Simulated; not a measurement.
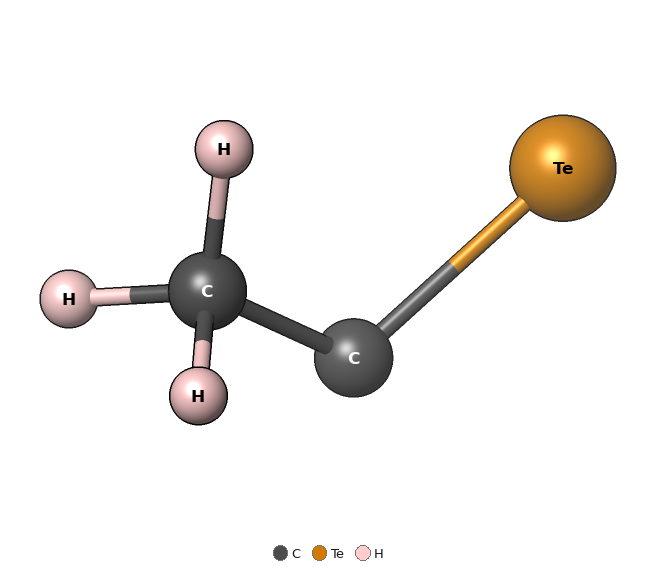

A ball-and-stick model of a molecule. Every bond is drawn as one stick, whatever its order.

Charge −1, singlet. Computed geometry: PBE0-D4/def2-TZVPD optimisation. No frequency run is at hand to confirm it as a minimum.

**What is the molecular formula?**

C2H3Te(-), 6 atoms: 2 carbon, 3 hydrogen and 1 tellurium.

**Count the bonded pairs by element.**

3 C–H, 1 C–C, 1 C–Te. Sticks follow a distance rule.

The PBE0-D4/def2-TZVPD run behind this (6 atoms in its input) took 33 s of wall time on 2 threads of Arm Neoverse V1. The host was shared, so the time is rough. The program was a development build.
